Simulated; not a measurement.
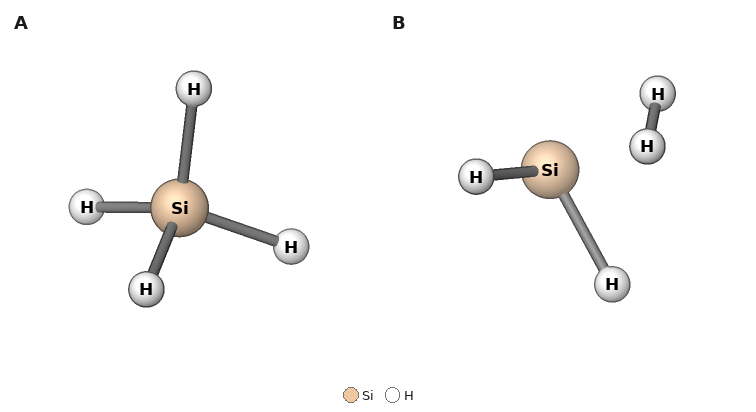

2 stationary structures of one formula. Geometries: PBE0-D4/def2-TZVP. Electronic energies: PBE0-D4/def2-TZVP, without zero-point energy.

**Rank them by energy, lowest first.**

A is lowest (Td); B lies 2.228 eV above it (Cs, a minimum).

Time and hardware: of two timed runs behind this (inputs of 5 atoms), the shorter took 1.6 s of wall time and the longer 7 s, on 2 threads of Arm Neoverse V2. The hosts were shared with other jobs. The program was a development build.
